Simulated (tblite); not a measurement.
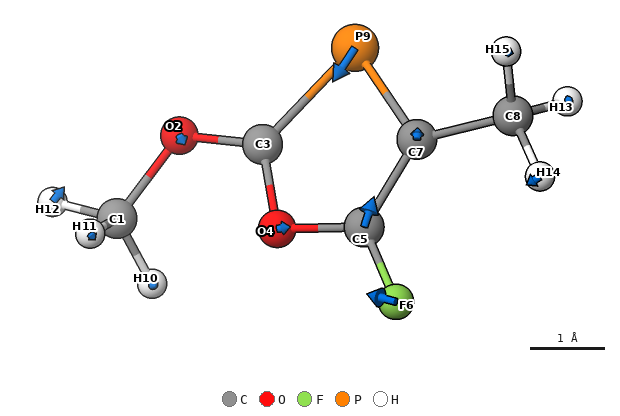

A relaxation of C5H6FO2P. The starting structure is drawn; blue arrows show the displacements, magnified 5 times. The two geometries are superimposed by the best rigid fit.

The picture is a ball-and-stick view, seen at a tilt.

Computed with GFN2-xTB geometry optimisation, gas phase (tblite). 

What happened in the run?

Answer. Over 24 geometry steps the energy falls by 11.4 kcal/mol. P9 moves most after the best rigid fit: 0.12 Å. By element the largest moves are P 0.12 Å, F 0.10 Å, C 0.09 Å, H 0.06 Å, O 0.04 Å. Among the contacts that change: C3–P9 1.830 → 1.720 Å, C7–P9 1.864 → 1.794 Å, C5–C7 1.404 → 1.346 Å, O4–C5 1.370 → 1.348 Å. Bond angles that change, for instance: O4–C5–F6 122.9° → 113.7°, C8–C7–P9 120.0° → 125.7°, F6–C5–C7 122.7° → 128.2°.
